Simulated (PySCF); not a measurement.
**C₂H₇AlO, SMILES `C[Al](C)O`: what the electrons do**

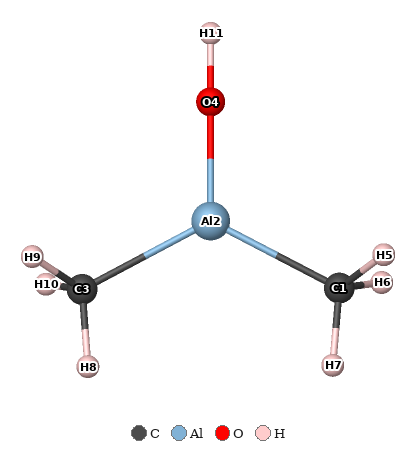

The molecule, with its atoms numbered as below. No frequency check shows the geometry to be a minimum.

Coordinates in Å:

```
C1       1.7685   -0.8798   -0.0009
Al2      0.0002    0.0524    0.0048
C3      -1.7672   -0.8820   -0.0009
O4      -0.0017    1.6999   -0.0016
H5       2.4166   -0.5078    0.7973
H6       2.3072   -0.7058   -0.9364
H7       1.6844   -1.9603    0.1235
H8      -1.6817   -1.9624    0.1235
H9      -2.4157   -0.5108    0.7973
H10     -2.3061   -0.7088   -0.9364
H11     -0.0021    2.6458   -0.0075
```

### 1. Bonding charge

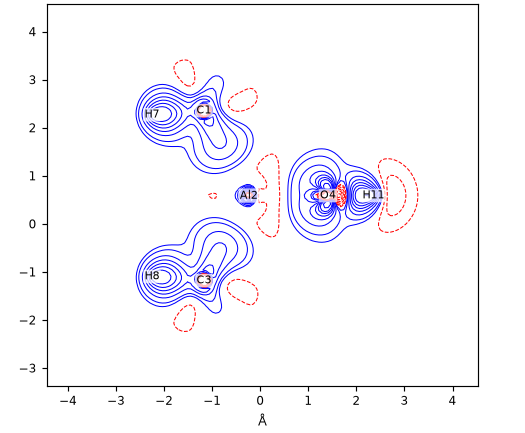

Deformation density (molecule less spherical, spin-averaged free atoms) in the plane of C1, Al2, C3, O4, H7, H8 and H11; contours at ±0.05 to ±0.8 e/Å³; solid blue lines: gain, dashed red lines: loss.

PySCF calculation, B3LYP/def2-SVPD, gas phase; geometry: GFN2-xTB.

Question: Describe the bonding that the map shows.

Answer: O4–H11: +0.80 e/Å³ at the bond critical point (bond length 0.95 Å). C1–H7 and C3–H8: +0.62 e/Å³ at the bond critical point (bond length 1.09 Å). C1–Al2 and Al2–C3: +0.13 e/Å³ at the bond critical point (bond length 2.00 Å). Al2–O4: −0.01 e/Å³ at the bond critical point (bond length 1.65 Å); up to 0.6 Å beside the axis the gain reaches +0.21 e/Å³. In all, 2.4 electrons gather in the regions of gain relative to the promolecule. A small or negative value marks a very polar bond, one between electron-rich atoms, whose free-atom densities already overlap strongly, a long bond to a heavier atom, or a closed-shell contact such as a hydrogen bond.

### 2. Electrostatic potential

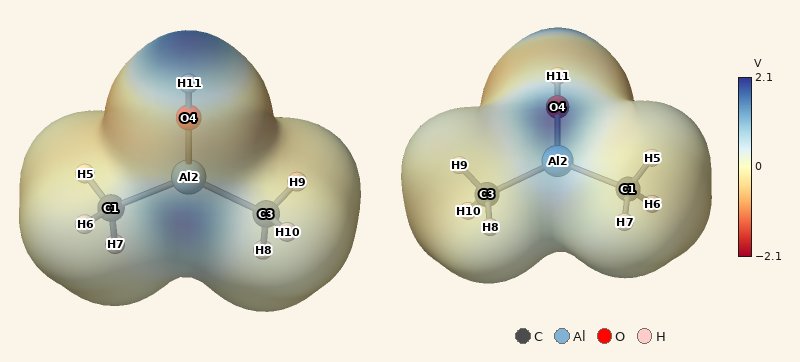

Electrostatic potential on the surface of electron density 0.001 a.u. (back view left, front view right).

Question: Where are the extremes of the potential on the surface?

Answer: Highest: 2.05 V, over Al2, off the plane of its three bonds (1.9 Å). Further maxima include 0.24 V, 1.4 Å from H5, and at like points elsewhere. Lowest: −0.65 V, off the O4–H11 bond (1.9 to 2.0 Å from its atoms), and at like points elsewhere. Further minima include −0.43 V, near H10 (1.86 Å), H8 (1.97 Å), H9 (1.97 Å) and C3 (2.06 Å), and at like points elsewhere. The surface is sampled at points, so like sites can differ by a few per cent and only the strongest of them is named.

Question: What volume does the surface enclose, and what is the dipole moment?

Answer: About 116 Å³; the dipole moment is 0.7 D.

### 3. In an electric field

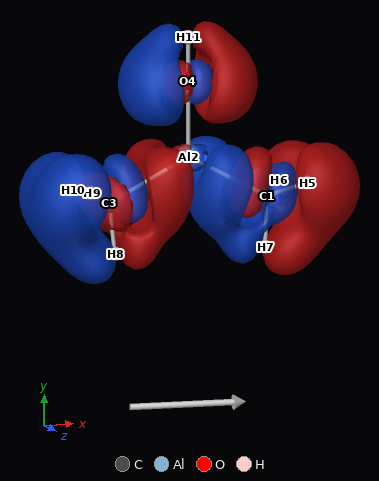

Change of the electron density in a uniform field of 0.21 V/Å along +x (arrow), surfaces at ±0.001 e/Å³ (blue: gain, red: loss).

Level of theory: B3LYP/def2-SVPD (PySCF), at a geometry from GFN2-xTB.

Question: How large is the response?

Answer: The induced dipole is 0.67 D (along the field); α along this axis, from the fields in both directions, is 66 bohr³ (9.8 Å³).

Question: Which atoms gain and lose the most charge?

Answer: Electrons gather most on H9 (Hirshfeld charge changes by −0.008 e) and leave H5 most (+0.007 e); 0.057 electrons are displaced in all.

### 4. Removing or adding an electron

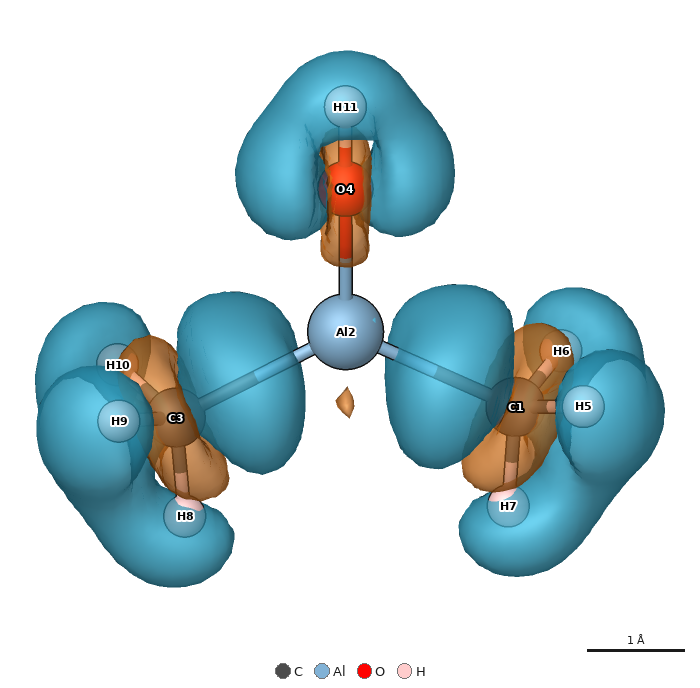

Fukui function f⁻ = ρ(N) − ρ(N−1) at fixed geometry, surfaces at ±0.015 e/Å³ (light blue positive, orange negative).

Computed with PySCF, B3LYP/def2-SVPD, geometry: GFN2-xTB.

Question: On which atoms does the density change most on removal of an electron?

Answer: f⁻ (Hirshfeld-condensed) is largest on Al2 (0.15), C1 and C3 (0.15 each) and O4 (0.10); the vertical ionisation energy is 9.36 eV (the stability of the cation's solution wasn't checked). Condensed values hint at sites of electrophilic attack but needn't mark the atom that reacts. Shares this close don't rank the sites. Orbital relaxation makes it negative in places (0.19 e in all).

```csv
atom,f⁻,charge
C1,+0.15,−0.26
Al2,+0.15,+0.59
C3,+0.15,−0.26
O4,+0.10,−0.39
H5,+0.07,+0.03
H6,+0.07,+0.03
H7,+0.06,+0.02
H8,+0.06,+0.02
H9,+0.07,+0.03
H10,+0.07,+0.03
H11,+0.06,+0.16
```

Timing: 3 timed runs behind this (inputs of 11 atoms) took 16 to 53 s of wall time each, on one thread of Arm Neoverse V1. The hosts were shared, so the times are rough.
